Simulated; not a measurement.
# FH$_{5}$N$_{2}$OSi$_{2}$: what the fields show

```yaml
atoms:
  - { symbol: N, position_ang: [1.8310, 0.8644, -0.3760] }
  - { symbol: Si, position_ang: [0.1862, 0.8412, 0.0202] }
  - { symbol: N, position_ang: [-0.3125, -0.4558, 1.0731] }
  - { symbol: Si, position_ang: [-1.3931, -1.0466, -0.1222] }
  - { symbol: F, position_ang: [-1.0123, -2.4913, -0.7147] }
  - { symbol: O, position_ang: [-0.9076, 0.1975, -1.1063] }
  - { symbol: H, position_ang: [2.2978, 1.7087, -0.6584] }
  - { symbol: H, position_ang: [2.3377, 0.0367, -0.6408] }
  - { symbol: H, position_ang: [-0.1776, 2.2184, 0.3837] }
  - { symbol: H, position_ang: [-0.0220, -0.7579, 1.9837] }
  - { symbol: H, position_ang: [-2.8275, -1.1153, 0.1577] }
```

Computed with RKS BHLYP-D4/def2-SVP.

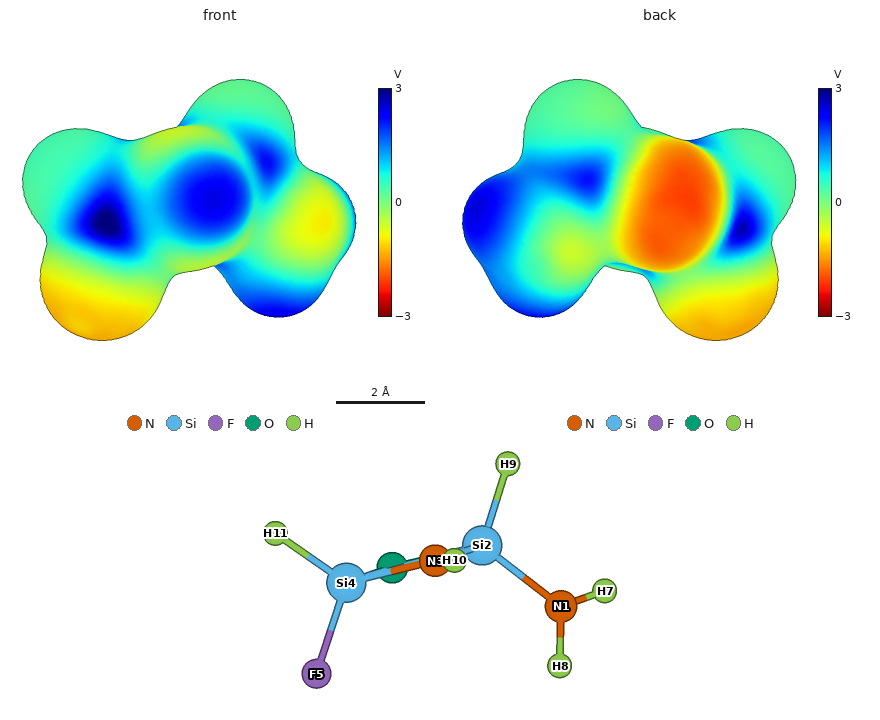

Figure 1. The molecular electrostatic potential painted on the density surface at 0.004 e/bohr³, seen from the front and from behind; the colour scale runs from red (negative) to blue (positive). The bare structure is drawn below in the same view.

Which sites attract a positive test charge, and which a negative one?

A positive charge is drawn to the negative regions and a negative charge to the positive ones. The most negative region (about −2.0 V, or −46 kcal/mol for a unit charge) lies over O6, the most positive (about +2.7 V, or +62 kcal/mol for a unit charge) over Si4. O6 is a likely acceptor of a hydrogen bond.

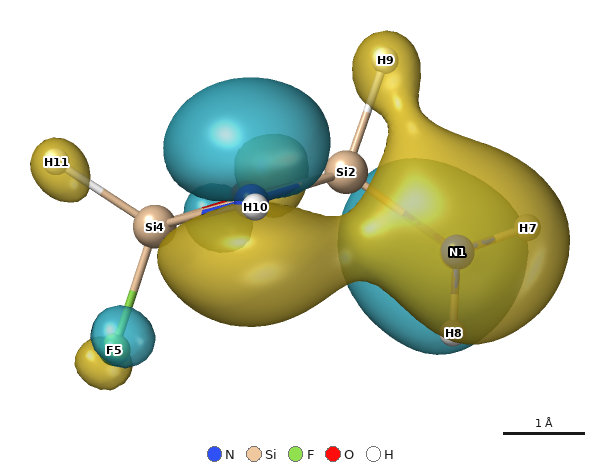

Figure 2. The HOMO−1 at ±0.08 Å⁻³ᐟ² (yellow and cyan are the two phases), seen across its widest extent.

Where does this orbital lie, and at what energy?

Its weight (Hirshfeld) is mainly on N1 (about 45 %) and N3 (about 25 %); largely a combination of lone pairs on N1 and N3. Its energy is −9.43 eV.

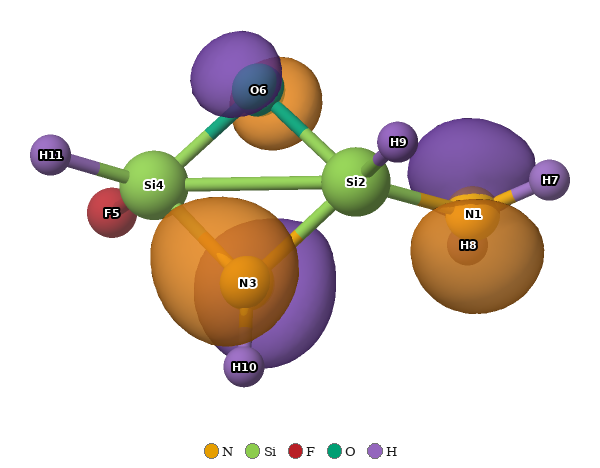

Figure 3. The HOMO at ±0.15 Å⁻³ᐟ² (orange and purple are the two phases), seen from one side.

Where does this orbital lie, and at what energy?

Its weight (Hirshfeld) is mainly on N3 (about 40 %), N1 (about 25 %) and O6 (about 10 %); largely a combination of lone pairs on N3, N1 and O6. Its energy is −9.06 eV.

Timing: the BHLYP-D4/def2-SVP relaxation behind this (11 atoms in its input) took 41 s on 2 threads of Arm Neoverse V1, with a peak memory of 0.28 GiB. Launch command: `dft run input.yaml --threads 2 --pin off --max-ram 3072MiB --backend cpu --events-out ev --progress --plain --runs-dir out`. The host was shared, and the program was a development build.
